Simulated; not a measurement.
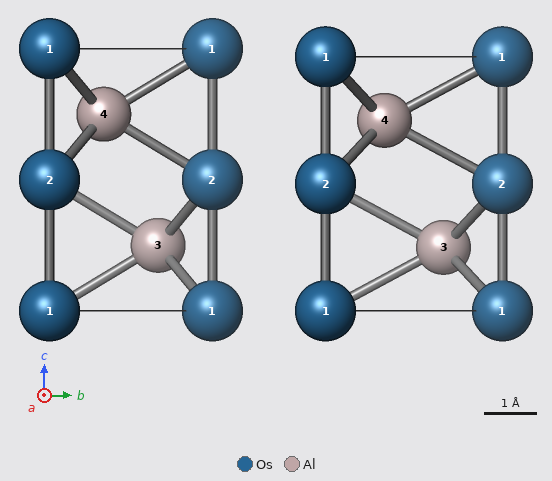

Two geometries of crystalline AlOs (built on the NiAs type), drawn at one scale. One is the start of a relaxation, the other its converged end. Style: ball-and-stick. Shown: the cell of the calculation, along the a axis.

Level of theory: DFT PBEsol, scalar-relativistic, plane waves, PAW. Set-up: plane-wave cutoff 420 eV; k-point mesh 10 × 10 × 6; occupations gaussian; smearing width 0.05 eV; no spin polarisation; cell and atoms relaxed; force threshold 0.01 eV/Å; at most 60 steps.

Which one is relaxed?

Answer. The right one is the relaxed one. After 5 accepted moves (7 points after the start) the energy has fallen by 185 meV per atom. All forces vanish by symmetry, so only the cell relaxes. The pressure goes from 23.67 to 0.07 GPa. At 2 points the geometry stayed and the basis and grid were re-selected for the new cell (energy shift of 2.1 meV per atom at most each time). No atom moves by more than 0.005 Å relative to the cell. Cell: a = b 3.652 → 3.967 Å (+8.6 %), c 5.090 → 4.932 Å (−3.1 %). Volume +14.3 %. Near-neighbour distances that change, for instance: Os1–Al3 2.463 → 2.601 Å, Os1–Os2 2.545 → 2.466 Å. Among the angles between lasting bonds that change: Os1–Al3–Os2 62.2° → 56.6°, Os1–Al3–Os1 95.7° → 99.4°. The space group stays P6_3/mmc (No. 194). The run took of the order of 60 core-seconds on a shared host.
